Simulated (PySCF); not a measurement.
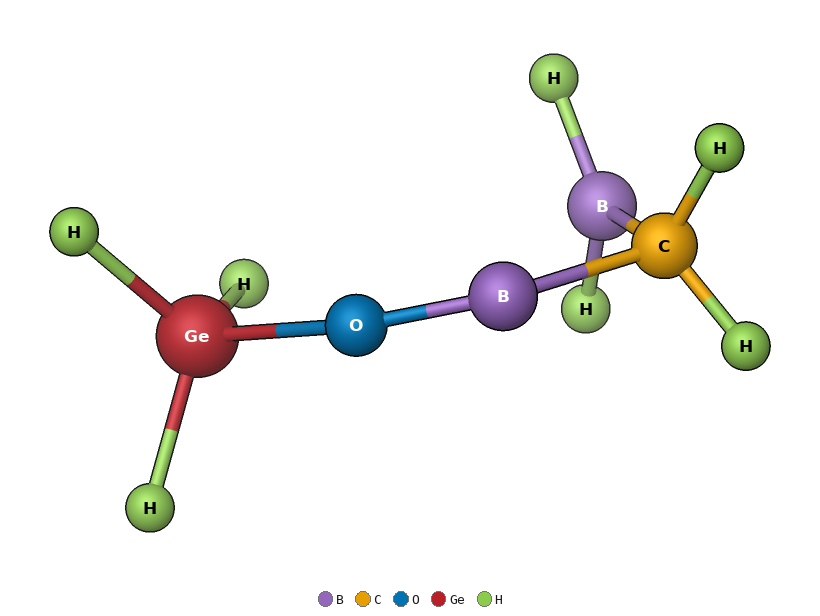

The species is neutral and a spin doublet. The computed structure is the end point of a GFN2-xTB optimisation. No frequency run is at hand to confirm it as a minimum. Properties computed with UKS B3LYP, def2-TZVP-core on Ge, pcH-1 on B C H O, non-relativistic (PySCF 2.14.0).

Computed properties:

The species is CH7B2GeO (`BC[B][O][GeH3]`).
- ⟨S²⟩ of the determinant: 0.755
- isotropic g value: 2.00008

The geometry is semi-empirical. Around B, Ge such bond lengths and angles can be off by a tenth of an ångström or more and by several degrees, and values that hang on the shape move with them.

Time and hardware: the PySCF run behind this (12 atoms in its input) took 68 s (wall time) on one thread of Intel Xeon 6975P-C, with a peak memory of 1.1 GiB. The host was shared with other jobs.
